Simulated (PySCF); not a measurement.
# C3H6FOSi (SMILES CO[C]1[SiH2][C@H]1F) (doublet): what the fields show

```json
{"atom": "C", "x (Å)": "-1.9406", "y (Å)": "-0.1736", "z (Å)": "0.2456"}
{"atom": "O", "x (Å)": "-0.8288", "y (Å)": "-0.3226", "z (Å)": "1.1067"}
{"atom": "C", "x (Å)": "0.3487", "y (Å)": "0.2334", "z (Å)": "0.7674"}
{"atom": "Si", "x (Å)": "1.9407", "y (Å)": "-0.5969", "z (Å)": "0.2482"}
{"atom": "C", "x (Å)": "0.7454", "y (Å)": "0.7566", "z (Å)": "-0.5387"}
{"atom": "F", "x (Å)": "-0.0263", "y (Å)": "0.6043", "z (Å)": "-1.6777"}
{"atom": "H", "x (Å)": "-1.8261", "y (Å)": "-0.7881", "z (Å)": "-0.6519"}
{"atom": "H", "x (Å)": "-2.8094", "y (Å)": "-0.5094", "z (Å)": "0.8098"}
{"atom": "H", "x (Å)": "-2.0744", "y (Å)": "0.8692", "z (Å)": "-0.0539"}
{"atom": "H", "x (Å)": "3.1345", "y (Å)": "-0.0358", "z (Å)": "0.8472"}
{"atom": "H", "x (Å)": "2.1563", "y (Å)": "-1.7883", "z (Å)": "-0.5607"}
{"atom": "H", "x (Å)": "1.1814", "y (Å)": "1.7504", "z (Å)": "-0.5681"}
```

Geometry: GFN2-xTB.

Method: PySCF 2.14.0, density-fitted response routines, UKS B3LYP, pcH-1 on C F H O Si, non-relativistic, mean-field spin-orbit, GIAO.

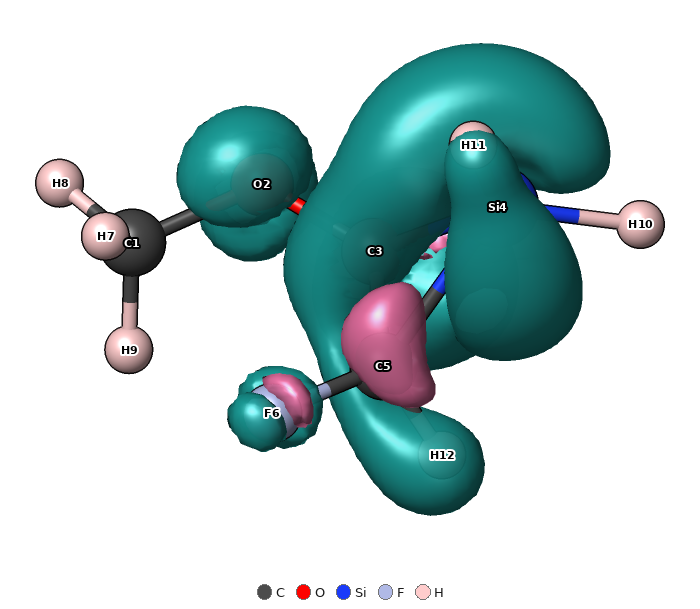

Figure 1. Isosurfaces of the spin density (α minus β) at +0.015 (teal) and −0.015 e/Å³ (pink), seen at an oblique angle.

> Where is the unpaired spin?

The unpaired spin (1 electron) lies mostly on C3 (about 0.4), Si4 (about 0.3) and O2 (about 0.2), in electrons by Hirshfeld's partition.

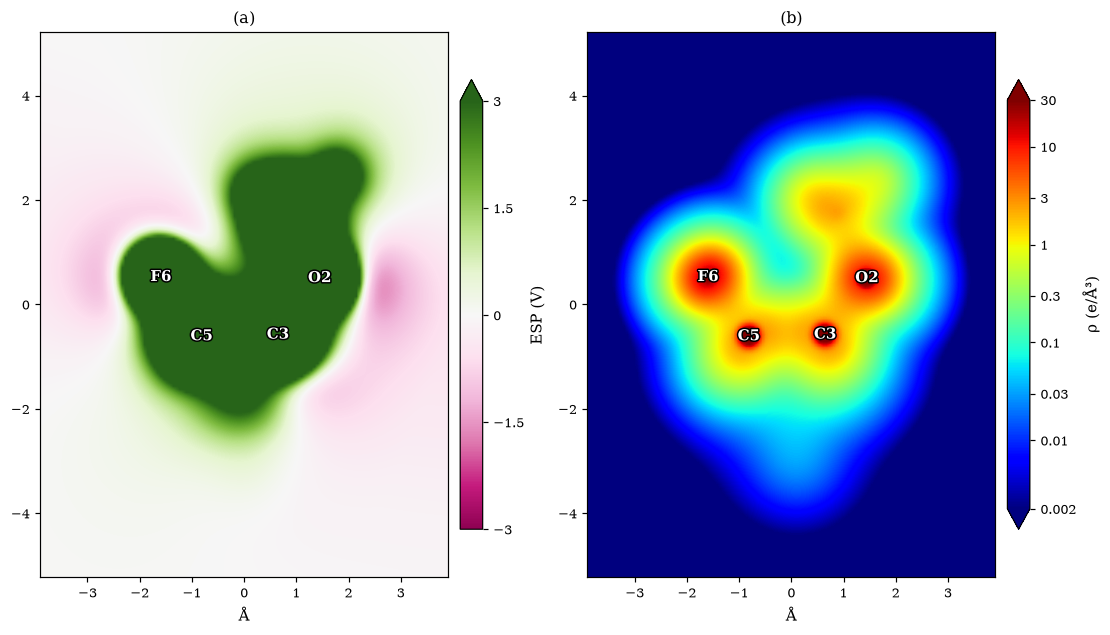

Figure 2. (a) electrostatic potential; (b) electron density on the plane of atoms O2, C3 and C5.

> What does the map show?

The section cuts through O, C and F sites.
C–O (1.35 Å): ρ is about 2.3 e/Å³ halfway, with its minimum of 2 e/Å³ about 0.5 Å from C.
C–F (1.38 Å): ρ at the midpoint is about 2 e/Å³, with its minimum of 1.6 e/Å³ about 0.5 Å from C.
C–C (1.46 Å): the density is about 1.8 e/Å³ at the midpoint.
In this plane, outside the dense part of the molecule, the potential is most negative (−1.5 V) near O2.

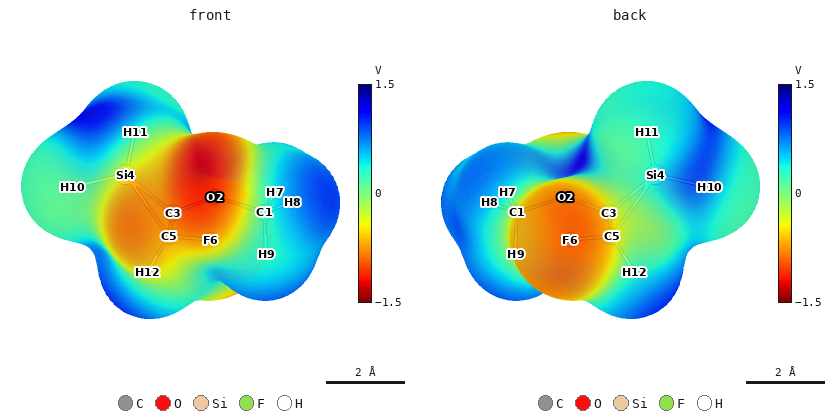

Figure 3. The electrostatic potential painted on the density surface at 0.002 e/bohr³, seen from the front and from behind; red is negative and blue positive.

> Which sites attract a positive test charge, and which a negative one?

A positive charge is drawn to the negative regions and a negative charge to the positive ones. The most negative region (about −1.2 V, or −28 kcal/mol for a unit charge) lies over O2, the most positive (about +1.2 V, or +28 kcal/mol for a unit charge) over Si4. O2 is a likely acceptor of a hydrogen bond.

Cost: the PySCF run behind this (12 atoms in its input) took 46 s (wall time) on one thread of Arm Neoverse V1, with a peak memory of 0.77 GiB. The host was shared, so the time is rough.
